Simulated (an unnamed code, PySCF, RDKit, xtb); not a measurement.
**C5H5NS2: which of the isomers drawn lies lowest?**

Which of a sample of isomers of C5H5NS2 is the most stable in the gas at 298.15 K, and what are its properties? The sample is small against all isomers, and the most stable one of this formula need not be in it.

Plan: many cheap relaxations first (GFN2-xTB), then density-functional screening, relaxation at B3LYP/def2-SVP, vibrations (at GFN2-xTB) and a final energy. The numbers are computed, not measured.

### Step 1. Drawing up candidates

Isomers were taken from a list of plausible structures; this is a sample, not all of them. That gives 12 candidates.

```csv
label,SMILES,spin
c183,C=Nc1cscc1S,singlet
c195,C=Nc1ccc(S)s1,singlet
c230,CC(=S)c1ccsn1,singlet
c300,C=Cc1cc(S)sn1,singlet
c302,C#C[C@H](C#N)SSC,singlet
c367,CC(=S)c1cnsc1,singlet
c570,N#CC(=S)C1CSC1,singlet
c684,C=Nc1csc(S)c1,singlet
c759,N#C[C@@H]1SCCC1=S,singlet
c784,N=Cc1ccc(S)s1,singlet
c785,CC(=S)c1ccns1,singlet
c908,CC(=S)c1cncs1,singlet
```

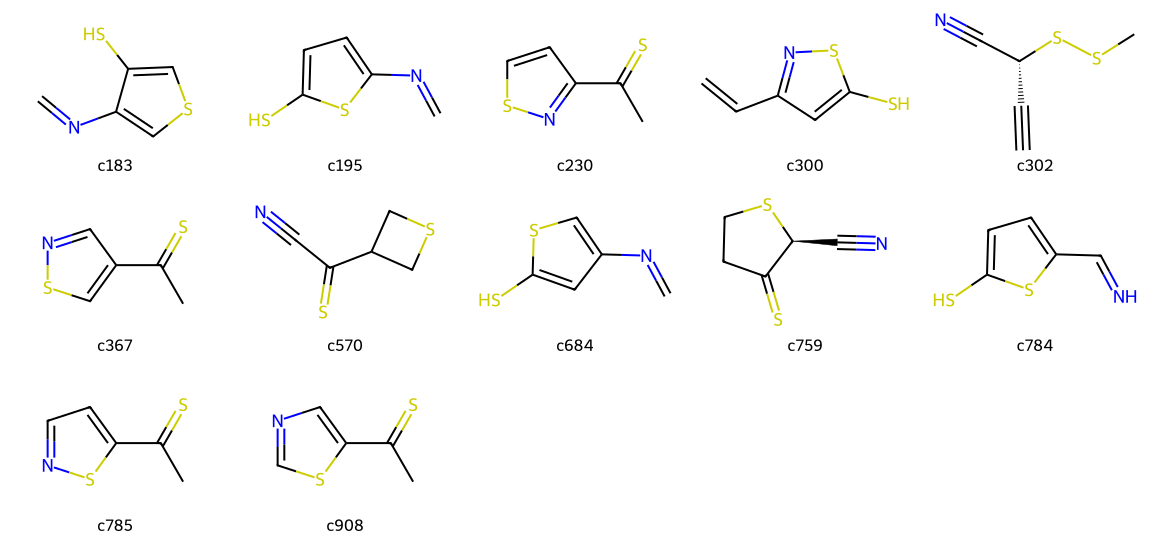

Structural formulas of the candidates.

Candidates are built by distance geometry, with a force field where one applies, in up to four conformers (letters a to d).

### Step 2. First filter: tight binding

All 26 starts are relaxed the same way. One of them, c302a (taken from a list of plausible isomers, embedded by distance geometry and MMFF94), in full:

File start.xyz:

```xyz
13
c302a
C     -0.207408     2.250900    -1.208037
C     -0.676978     1.175547    -1.086059
C     -1.262987    -0.175650    -0.885611
C     -1.569547    -0.549797     0.488085
C      1.422412    -2.535683     0.541842
N     -1.838643    -0.830910     1.594340
S     -0.258421    -1.491741    -1.734642
S      1.594361    -1.396225    -0.852118
H      0.224000     3.220609    -1.345311
H     -2.217159    -0.236676    -1.436160
H      2.388175    -2.678190     1.040611
H      0.704552    -2.184255     1.278747
H      1.113662    -3.546445     0.198765
```

On the command line:

```sh
$ xtb start.xyz --gfn 2 --opt
```

Log, cut to the lines that bear on the results:

```text
* xtb version 6.7.1
[...]
          :  # basis functions                  49          :
[...]
          :  # electrons                        42          :
[...]
          :  Hamiltonian                  GFN2-xTB          :
[...]
          :  net charge                          0          :
          :  unpaired electrons                  0          :
[...]
   *** convergence criteria satisfied after 13 iterations ***
[...]
   *** GEOMETRY OPTIMIZATION CONVERGED AFTER 16 ITERATIONS ***
[...]
   *** convergence criteria satisfied after 3 iterations ***
[...]
         ::                     SUMMARY                     ::
         :::::::::::::::::::::::::::::::::::::::::::::::::::::
         :: total energy             -22.560833966481 Eh    ::
         :: gradient norm              0.000635348992 Eh/a0 ::
         :: HOMO-LUMO gap              3.486993149906 eV    ::
         ::.................................................::
         :: SCC energy               -22.936640670539 Eh    ::
         :: -> isotropic ES            0.011472704798 Eh    ::
         :: -> anisotropic ES          0.000744906627 Eh    ::
         :: -> anisotropic XC          0.033768784432 Eh    ::
         :: -> dispersion             -0.012429468482 Eh    ::
         :: repulsion energy           0.375806704058 Eh    ::
         :: add. restraining           0.000000000000 Eh    ::
         :: total charge              -0.000000000000 e     ::
         :::::::::::::::::::::::::::::::::::::::::::::::::::::
[...]
        21        2.0000           -0.3902752             -10.6199 (HOMO)
        22                         -0.2621305              -7.1329 (LUMO)
[...]
          | TOTAL ENERGY              -22.560833966481 Eh   |
          | GRADIENT NORM               0.000635348992 Eh/α |
          | HOMO-LUMO GAP               3.486993149906 eV   |
           -------------------------------------------------
[...]
```

### Step 3. Distinct minima at GFN2-xTB

26 of the 26 relaxations converged; 1 ended on a minimum already found. 25 distinct structures remain, the lowest 22 here:

```csv
label,start,SMILES after,spin,energy (kcal/mol)
c908a,drawn,CC(=S)c1cncs1,singlet,0.0
c908b,drawn,CC(=S)c1cncs1,singlet,1.2
c785a,drawn,CC(=S)c1ccns1,singlet,2.7
c230a,drawn,CC(=S)c1ccsn1,singlet,3.0
c785b,drawn,CC(=S)c1ccns1,singlet,3.7
c367b,drawn,CC(=S)c1cnsc1,singlet,4.0
c367a,drawn,CC(=S)c1cnsc1,singlet,4.4
c230b,drawn,CC(=S)c1ccsn1,singlet,6.7
c195b,drawn,C=Nc1ccc(S)s1,singlet,13.8
c300a,drawn,C=Cc1cc(S)sn1,singlet,14.1
c183a,drawn,C=Nc1cscc1S,singlet,14.6
c183b,drawn,C=Nc1cscc1S,singlet,17.5
c195a,drawn,C=Nc1ccc(S)s1,singlet,17.7
c784a,drawn,N=Cc1ccc(S)s1,singlet,18.0
c784b,drawn,N=Cc1ccc(S)s1,singlet,18.6
c784c,drawn,N=Cc1ccc(S)s1,singlet,18.8
c684b,drawn,C=Nc1csc(S)c1,singlet,19.0
c684a,drawn,C=Nc1csc(S)c1,singlet,19.1
c759a,drawn,N#C[C@@H]1SCCC1=S,singlet,25.5
c570b,drawn,N#CC(=S)C1CSC1,singlet,40.8
c570c,drawn,N#CC(=S)C1CSC1,singlet,41.1
c302a,drawn,C#C[C@H](C#N)SSC,singlet,52.1
```

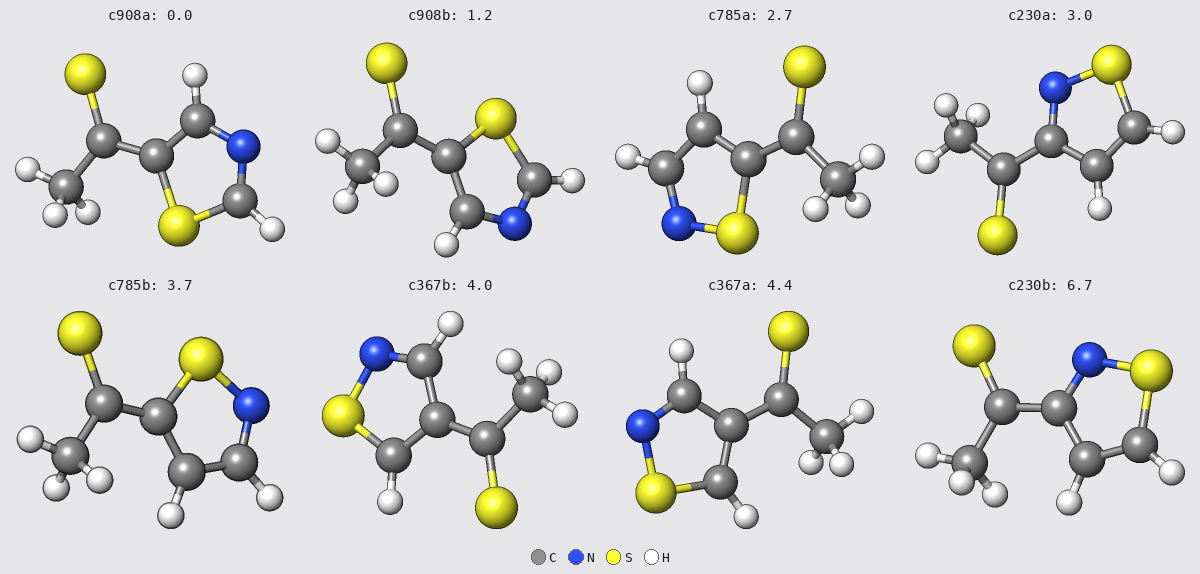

The 8 lowest minima that did not fall apart, with their GFN2-xTB energies in kcal/mol.

### Step 4. Screening with a density functional

A choice of the minima (the low ones first, few conformers of a pattern, up to a cap) and the lowest that fell apart get a single point at r2SCAN-D4/def2-SVP on the tight-binding geometry, and one at HF/STO-3G for comparison. The lowest singlets are also tried as triplets at the same geometry (label ending in t). Within 30 kcal/mol but not screened, among others: c784c, c684a, c759a. The first, c908a:

File input.yaml:

```yaml
crystal:
  periodic: [false, false, false]
  atoms:
    - {symbol: C, position_ang: [0.391664, -0.429909, -0.230981]}
    - {symbol: C, position_ang: [-0.845688, 0.302619, 0.160811]}
    - {symbol: C, position_ang: [-1.681467, 0.820245, -0.874163]}
    - {symbol: C, position_ang: [-2.861914, 1.528169, -0.751936]}
    - {symbol: C, position_ang: [-2.768746, 1.503862, -2.924986]}
    - {symbol: N, position_ang: [-3.443446, 1.894910, -1.901390]}
    - {symbol: S, position_ang: [-1.246620, 0.515845, 1.736682]}
    - {symbol: S, position_ang: [-1.320898, 0.629875, -2.571001]}
    - {symbol: H, position_ang: [0.138689, -1.288664, -0.853541]}
    - {symbol: H, position_ang: [1.042634, 0.220181, -0.817338]}
    - {symbol: H, position_ang: [0.924904, -0.769951, 0.652528]}
    - {symbol: H, position_ang: [-3.318789, 1.789010, 0.184773]}
    - {symbol: H, position_ang: [-3.059801, 1.694280, -3.938985]}
basis:
  gaussian:
    orbitals: def2-SVP
hamiltonian:
  xc: {name: r2SCAN}
  dispersion: d4
scf:
  lower_state_search: "off"
```

On the command line:

```sh
$ dft run input.yaml --threads 4 --pin off --max-ram 7830MiB --events-out events.jsonl --progress --plain --runs-dir runs
```

Log, cut to the lines that bear on the results:

```text
Warning: RAYON_NUM_THREADS=4 ignored (pool sized by the plan → 4); use --threads N
Functional definition: r2SCAN
  name "r2SCAN"
[...]
1662 factors; their error is unknown
[...]
mean field -28409.51838251 eV, -1044.0305438942 hartree, gradient 6.6e-6 eV, S^2 0.000000; 0 other end points of the search recorded, 0 dependent functions left out
reference -28409.51839196 eV, -1044.0305442413 hartree; 37, 37 occupied and 108, 108 virtual orbitals, 1662 factors
Total energy: -28409.63470440 eV, -1044.0348186447 hartree
Checks for a lower state left out: stability, starts, cluster_reference, orbital_swaps, neighbouring_geometries, increment
```

Wall time 1.9 s (4 threads of Arm Neoverse V2, shared host); peak memory 0.21 GiB.

Relative energies in kcal/mol, each column from its lowest structure that stays in one piece:

```
 label         SMILES     spin  GFN2-xTB  HF/STO-3G  r2SCAN-D4/def2-SVP
 c908b  CC(=S)c1cncs1  singlet       1.2        0.0                 0.0
 c908a  CC(=S)c1cncs1  singlet       0.0        0.6                 1.2
 c230a  CC(=S)c1ccsn1  singlet       3.0        5.2                 5.5
 c785b  CC(=S)c1ccns1  singlet       3.7        6.3                 6.5
 c785a  CC(=S)c1ccns1  singlet       2.7        6.1                 7.5
 c367a  CC(=S)c1cnsc1  singlet       4.4        5.1                 7.6
 c367b  CC(=S)c1cnsc1  singlet       4.0        5.2                 8.1
 c784a  N=Cc1ccc(S)s1  singlet      18.0        4.0                 9.4
 c784b  N=Cc1ccc(S)s1  singlet      18.6        3.8                11.1
 c230b  CC(=S)c1ccsn1  singlet       6.7        7.4                12.0
 c183a    C=Nc1cscc1S  singlet      14.6        8.1                15.5
 c195b  C=Nc1ccc(S)s1  singlet      13.8        9.6                15.6
 c300a  C=Cc1cc(S)sn1  singlet      14.1        5.5                16.3
 c195a  C=Nc1ccc(S)s1  singlet      17.7        9.4                18.6
 c183b    C=Nc1cscc1S  singlet      17.5       11.4                19.5
 c684b  C=Nc1csc(S)c1  singlet      19.0        9.0                20.2
c908bt  CC(=S)c1cncs1  triplet         –          –                38.3
c230at  CC(=S)c1ccsn1  triplet         –          –                45.3
```

### Step 5. Refinement at B3LYP/def2-SVP

6 candidates are relaxed at B3LYP/def2-SVP (chosen among the lowest in one piece, one conformer a pattern). The first, c908b:

File input.yaml:

```yaml
crystal:
  periodic: [false, false, false]
  atoms:
    - {symbol: C, position_ang: [-0.082439, 1.638604, -1.814121]}
    - {symbol: C, position_ang: [-0.079836, 0.147829, -1.722293]}
    - {symbol: C, position_ang: [-0.748151, -0.456868, -0.614601]}
    - {symbol: C, position_ang: [-1.426951, 0.142441, 0.430051]}
    - {symbol: C, position_ang: [-1.719045, -1.925764, 1.034781]}
    - {symbol: N, position_ang: [-1.956787, -0.693809, 1.333507]}
    - {symbol: S, position_ang: [0.665522, -0.767991, -2.859410]}
    - {symbol: S, position_ang: [-0.807704, -2.184780, -0.405510]}
    - {symbol: H, position_ang: [0.462978, 1.954437, -2.699271]}
    - {symbol: H, position_ang: [0.385761, 2.073368, -0.931212]}
    - {symbol: H, position_ang: [-1.104394, 2.013083, -1.871426]}
    - {symbol: H, position_ang: [-1.555032, 1.200909, 0.564500]}
    - {symbol: H, position_ang: [-2.056067, -2.750953, 1.630507]}
basis:
  gaussian:
    orbitals: def2-SVP
hamiltonian:
  xc: {name: B3LYP}
scf:
  lower_state_search: "off"
relax:
  f_tol: 0.006
```

On the command line:

```sh
$ dft run input.yaml --threads 4 --pin off --max-ram 7830MiB --events-out events.jsonl --progress --plain --runs-dir runs
```

Log, cut to the lines that bear on the results:

```text
Warning: RAYON_NUM_THREADS=4 ignored (pool sized by the plan → 4); use --threads N
[...]
Functional definition: B3LYP
  name "B3LYP"
[...]
1626 factors; integrals over basis functions are off by at most 3.5e-4 eV
[...]
mean field -28415.54463729 eV, -1044.2520046726 hartree, gradient 6.2e-6 eV, S^2 0.000000; 0 other end points of the search recorded, 0 dependent functions left out
[...]
Atom 9 at     0.383386     2.081417    -0.915970 Å, force     0.000170     0.000206    -0.000041 eV/Å
Atom 10 at    -1.119154     2.019744    -1.857913 Å, force     0.000094    -0.000308     0.000192 eV/Å
Atom 11 at    -1.535473     1.219008     0.534648 Å, force     0.000056    -0.000606     0.000142 eV/Å
Atom 12 at    -2.075893    -2.777308     1.659782 Å, force    -0.000344    -0.000150     0.000821 eV/Å
Dipole moment:    -0.118940     0.140652     0.180803 e Å
Checks for a lower state left out: stability, starts, cluster_reference, orbital_swaps, neighbouring_geometries, increment
```

It took 12 s on 4 threads of Arm Neoverse V2, shared host; peak memory 0.4 GiB.

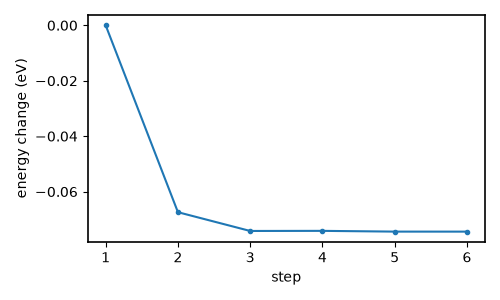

Energy along the run, all evaluated steps.

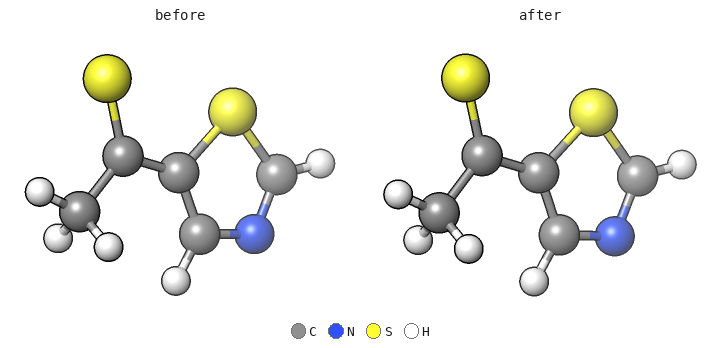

Before and after, at one scale.

After the run. Bond lengths: C1–C2 1.511 Å, C2–C3 1.454 Å, C3–C4 1.389 Å, C4–N6 1.360 Å, C5–N6 1.307 Å, C2–S7 1.647 Å, C3–S8 1.749 Å, C5–S8 1.733 Å, C1–H9 1.096 Å, C1–H10 1.103 Å, C1–H11 1.103 Å, C4–H12 1.092 Å, C5–H13 1.093 Å. Some angles: C1–C2–C3 116.4°, C1–C2–S7 121.7°, C3–C2–S7 121.9°, C2–C3–C4 129.1°, C2–C3–S8 122.4°, C4–C3–S8 108.5°, C3–C4–N6 116.6°, C4–N6–C5 110.2°, N6–C5–S8 116.1°, C3–S8–C5 88.6°.

### Step 6. The relaxed candidates

| label | spin | r2SCAN-D4/def2-SVP (kcal/mol) | B3LYP/def2-SVP, relaxed (kcal/mol) | time |
| --- | --- | --- | --- | --- |
| c908b | singlet | 0.0 | 0.0 | 12 s |
| c230a | singlet | 5.5 | 4.6 | 12 s |
| c785b | singlet | 6.5 | 5.9 | 14 s |
| c367a | singlet | 7.6 | 6.4 | 14 s |
| c784a | singlet | 9.4 | 8.6 | 9.9 s |
| c183a | singlet | 15.5 | 13.8 | 26 s |

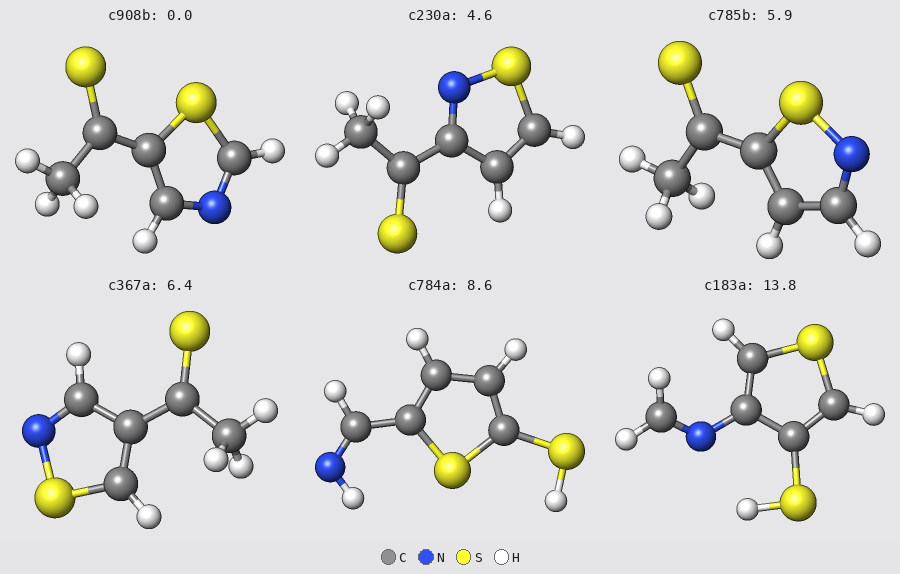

The relaxed structures, with energies at B3LYP/def2-SVP in kcal/mol.

### Step 7. Are they minima? Harmonic frequencies

The lowest few in one piece go on as finalists (c183a drops out). In this search the thermal terms come from GFN2-xTB at its own nearest minimum. The first, c908b:

File start.xyz:

```xyz
13
c908b
C     -0.082130     1.645286    -1.816201
C     -0.060970     0.135776    -1.751189
C     -0.743485    -0.472602    -0.620436
C     -1.422746     0.138804     0.425231
C     -1.731848    -1.933950     1.054837
N     -1.972386    -0.685027     1.357628
S      0.694984    -0.770010    -2.900388
S     -0.815919    -2.204958    -0.391339
H      0.459489     1.994324    -2.703188
H      0.383386     2.081417    -0.915970
H     -1.119154     2.019744    -1.857913
H     -1.535473     1.219008     0.534648
H     -2.075893    -2.777308     1.659782
```

On the command line:

```sh
$ xtb start.xyz --gfn 2 --ohess tight
```

Log, cut to the lines that bear on the results:

```text
[...]
         ::                     SUMMARY                     ::
         :::::::::::::::::::::::::::::::::::::::::::::::::::::
         :: total energy             -22.641898108298 Eh    ::
         :: gradient norm              0.000091584043 Eh/a0 ::
         :: HOMO-LUMO gap              1.026584892095 eV    ::
         ::.................................................::
         :: SCC energy               -22.923433653133 Eh    ::
         :: -> isotropic ES            0.012987362926 Eh    ::
         :: -> anisotropic ES          0.002884536121 Eh    ::
         :: -> anisotropic XC          0.015266928455 Eh    ::
         :: -> dispersion             -0.012667805434 Eh    ::
         :: repulsion energy           0.281535544835 Eh    ::
         :: add. restraining           0.000000000000 Eh    ::
         :: total charge               0.000000000000 e     ::
         :::::::::::::::::::::::::::::::::::::::::::::::::::::
[...]
          | TOTAL ENERGY              -22.641898108299 Eh   |
          | TOTAL ENTHALPY            -22.545148308659 Eh   |
          | TOTAL FREE ENERGY         -22.587591058361 Eh   |
          | GRADIENT NORM               0.000091654069 Eh/α |
[...]
```

### Step 8. Thermal terms of the finalists

As xtb prints them, at 298.15 K, with its own treatment of low modes:

```csv
label,SMILES,spin,lowest mode (cm⁻¹),zero-point (kcal/mol),G − E (kcal/mol)
c908b,CC(=S)c1cncs1,singlet,55,55.1,34.1
c230a,CC(=S)c1ccsn1,singlet,45,55.0,33.8
c785b,CC(=S)c1ccns1,singlet,54,55.1,34.0
c367a,CC(=S)c1cnsc1,singlet,48,55.1,34.2
c784a,N=Cc1ccc(S)s1,singlet,84,53.0,31.9
```

### Step 9. The final energy

Single points at CCSD(T)/def2-SVP + MP2/def2-TZVPP - MP2/def2-SVP on the refined geometries decide the order.

c908b, CCSD(T)/def2-SVP:

File input.yaml:

```yaml
crystal:
  periodic: [false, false, false]
  atoms:
    - {symbol: C, position_ang: [-0.082130, 1.645286, -1.816201]}
    - {symbol: C, position_ang: [-0.060970, 0.135776, -1.751189]}
    - {symbol: C, position_ang: [-0.743485, -0.472602, -0.620436]}
    - {symbol: C, position_ang: [-1.422746, 0.138804, 0.425231]}
    - {symbol: C, position_ang: [-1.731848, -1.933950, 1.054837]}
    - {symbol: "N", position_ang: [-1.972386, -0.685027, 1.357628]}
    - {symbol: S, position_ang: [0.694984, -0.770010, -2.900388]}
    - {symbol: S, position_ang: [-0.815919, -2.204958, -0.391339]}
    - {symbol: H, position_ang: [0.459489, 1.994324, -2.703188]}
    - {symbol: H, position_ang: [0.383386, 2.081417, -0.915970]}
    - {symbol: H, position_ang: [-1.119154, 2.019744, -1.857913]}
    - {symbol: H, position_ang: [-1.535473, 1.219008, 0.534648]}
    - {symbol: H, position_ang: [-2.075893, -2.777308, 1.659782]}
basis:
  gaussian:
    orbitals: def2-SVP
correlation:
  method: ccsd_t
  frozen_orbitals: {H: 0, S: 5, "N": 1, C: 1}
```

On the command line:

```sh
$ dft run input.yaml --threads 4 --pin off --max-ram 7830MiB --events-out events.jsonl --progress --plain --runs-dir runs
```

Log, cut to the lines that bear on the results:

```text
Warning: RAYON_NUM_THREADS=4 ignored (pool sized by the plan → 4); use --threads N
Functional definition: HF
  name "HF"
[...]
1455 factors; integrals over basis functions are off by at most 1.5e-3 eV
[...]
mean field -28334.84993875 eV, -1041.2865291980 hartree, gradient 2.8e-6 eV, S^2 0.000000; 1 other end points of the search recorded, 0 dependent functions left out; unrestricted orbitals would lower it
16 core orbitals not correlated: weight in the atoms' cores, before any rotation towards them, 1.000 or more for the frozen orbitals, at most 0.000 for the correlated occupied ones
reference -28334.84993875 eV, -1041.2865291980 hartree; 21, 21 occupied and 108, 108 virtual orbitals, 1455 factors
second order -29.51867802 eV of doubles, -0.00000000 eV of singles
cycle   1  -29.63417600 eV  change   -1.2e-1 eV  update   1.6e-1
[...]
cycle  10  -30.81888777 eV  change   -2.3e-5 eV  update   5.2e-5
perturbative correction -1.42372544 eV, -0.0523209448 hartree
Total energy: -28367.09255196 eV, -1042.4714233784 hartree
```

Wall time 25 s (4 threads of Arm Neoverse V2, shared host); peak memory 1.2 GiB.

### Step 10. c908b at MP2/def2-TZVPP

Changes to input.yaml since step 9:

```diff
@@ -8,3 +8,3 @@
     - {symbol: C, position_ang: [-1.731848, -1.933950, 1.054837]}
-    - {symbol: "N", position_ang: [-1.972386, -0.685027, 1.357628]}
+    - {symbol: N, position_ang: [-1.972386, -0.685027, 1.357628]}
     - {symbol: S, position_ang: [0.694984, -0.770010, -2.900388]}
@@ -18,5 +18,7 @@
   gaussian:
-    orbitals: def2-SVP
+    orbitals: def2-TZVPP
+magnetization:
+  spin_polarized: false
 correlation:
-  method: ccsd_t
+  method: mp2
   frozen_orbitals: {H: 0, S: 5, "N": 1, C: 1}
```

On the command line:

```sh
$ dft run input.yaml --threads 4 --pin off --max-ram 7830MiB --events-out events.jsonl --progress --plain --runs-dir runs
```

Log, cut to the lines that bear on the results:

```text
Warning: RAYON_NUM_THREADS=4 ignored (pool sized by the plan → 4); use --threads N
[... 2 set-up lines as earlier in the session ...]
[...]
2043 factors; integrals over basis functions are off by at most 1.1e-3 eV
[...]
mean field -28349.94184297 eV, -1041.8411464483 hartree, gradient 2.7e-6 eV, S^2 0.000000; 1 other end points of the search recorded, 0 dependent functions left out; unrestricted orbitals would lower it
16 core orbitals not correlated: weight in the atoms' cores, before any rotation towards them, 1.000 or more for the frozen orbitals, at most 0.000 for the correlated occupied ones
reference -28349.94184297 eV, -1041.8411464483 hartree; 21, 21 occupied and 303, 303 virtual orbitals, 2043 factors
second order -36.58990056 eV of doubles, -0.00000000 eV of singles
Total energy: -28386.53174353 eV, -1043.1858004925 hartree
```

Wall time 11 s (4 threads of Arm Neoverse V2, shared host); peak memory 1.3 GiB.

[end of part 1 of 2]
